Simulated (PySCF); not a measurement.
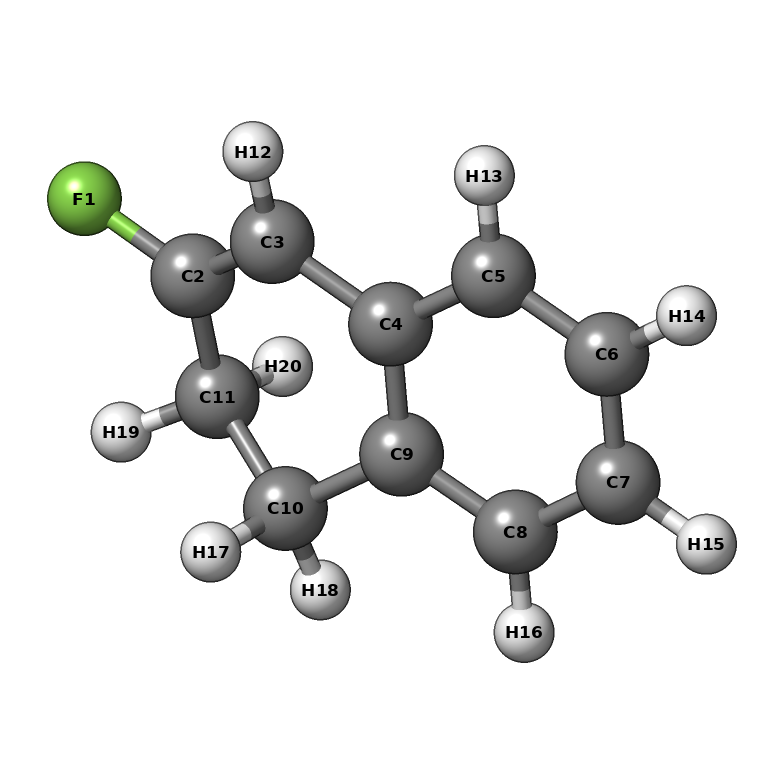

Every bond is drawn as one stick. Computed geometry: GFN2-xTB optimisation. No frequency run is at hand to confirm it as a minimum. Level of theory: PBE0/pcSseg-1 (PySCF 2.14.0).

> Which bond between heavy atoms has the highest Mayer bond order?

C2–C3, 1.78, at a length of 1.329 Å.

> Which bond between heavy atoms has the lowest Mayer bond order?

F1–C2, 0.90, at 1.353 Å.

List the Mayer bond orders of F1–C2, C2–C3, C2–C11, C3–C4, C4–C5, C4–C9, C5–C6, C6–C7, C7–C8, C8–C9, C9–C10, C10–C11 (bonds between heavy atoms, one of each equivalent set).

| bond | Mayer order | length (Å) |
| --- | --- | --- |
| F1–C2 | 0.90 | 1.353 |
| C2–C3 | 1.78 | 1.329 |
| C2–C11 | 1.06 | 1.494 |
| C3–C4 | 1.06 | 1.454 |
| C4–C5 | 1.39 | 1.391 |
| C4–C9 | 1.31 | 1.401 |
| C5–C6 | 1.44 | 1.383 |
| C6–C7 | 1.44 | 1.384 |
| C7–C8 | 1.43 | 1.387 |
| C8–C9 | 1.48 | 1.384 |
| C9–C10 | 1.06 | 1.505 |
| C10–C11 | 1.04 | 1.528 |

The PBE0/pcSseg-1 NMR shielding run behind this (20 atoms in its input) needed 58 s of wall time on one thread (processor not recorded).
